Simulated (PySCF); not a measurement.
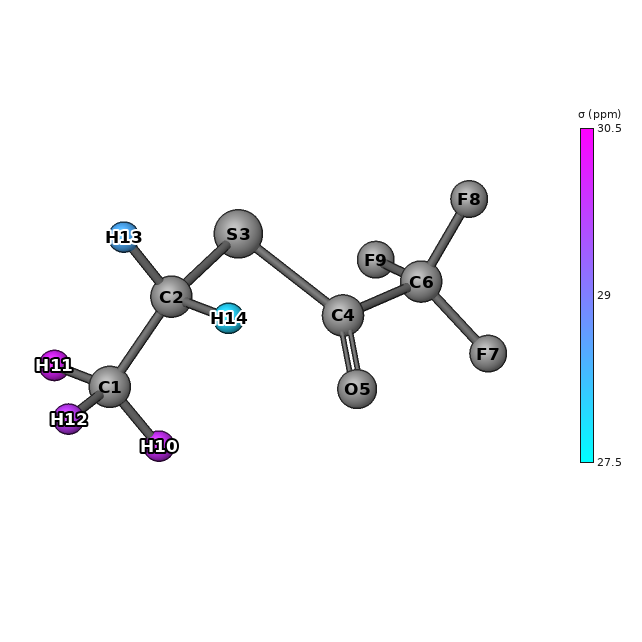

Atoms are coloured by their isotropic NMR shieldings (H only, the others grey). Computed geometry: PBE0-D3(BJ)/def2-SVP optimisation. No frequency run is at hand to confirm it as a minimum. Method: GIAO PBE0/pcSseg-1 NMR shielding, non-relativistic, IEF-PCM dichloromethane (PySCF 2.14.0).

**Which H atom is the most shielded (lowest chemical shift)?**

H11 (30.10 ppm).

**Which H atom is the least shielded (highest chemical shift)?**

H14 (27.96 ppm).

**How wide is the range of H shifts?**

2.14 ppm.

List the isotropic NMR shieldings of the H atoms.

```tsv
atom	σ (ppm)
H10	29.93
H11	30.10
H12	29.81
H13	28.43
H14	27.96
```

Time and hardware: the PBE0/pcSseg-1 NMR shielding run behind this (14 atoms in its input) needed 24 s on one thread (processor not recorded).
